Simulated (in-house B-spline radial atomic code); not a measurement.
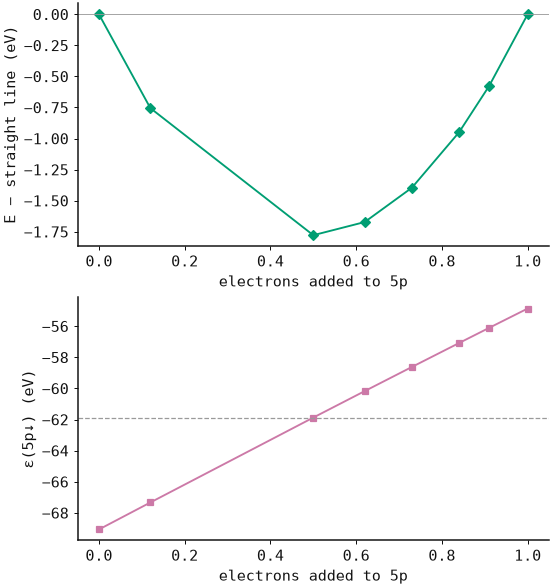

The calculation used an in-house B-spline radial code at this level: non-relativistic M06-L, spin-polarised, spherical fractional occupations, point nucleus, basis-set limit. The occupation of the 5p shell is varied from Yb⁴⁺ ([Kr] 4d10 4f13 5s2 5p5 (high spin)) to Yb³⁺ ([Xe] 4f13 (high spin)), with spherical fractional occupations. The plot shows the total energy less the straight line between the end points, and the eigenvalue of 5p↓ (the dashed line is minus the energy to take the whole electron out).

Q: Describe the curve.

A: The curve is convex (below the straight line), with the largest deviation among the points computed, −1.78 eV, at 0.5. The end points differ by 61.9 eV, the energy to take the electron out. The eigenvalue, which is the slope of the energy (Janak's theorem), moves from −69.1 eV at 0 to −54.9 eV at 1; for a straight line it would stay constant, and a parabola would sag by an eighth of this change, scaled to a whole electron, 1.78 eV. Convexity is the mark of the delocalisation error, which puts fractional charges too low; for p, d and f shells the spherical spreading of the fraction adds to it. The shell lies under occupied ones, so the straight line is a guide here rather than an exact condition.

Run times: 8 timed runs behind this took 0.22 to 1.6 s of wall time each (median 0.25 s), on one thread (processor not recorded).
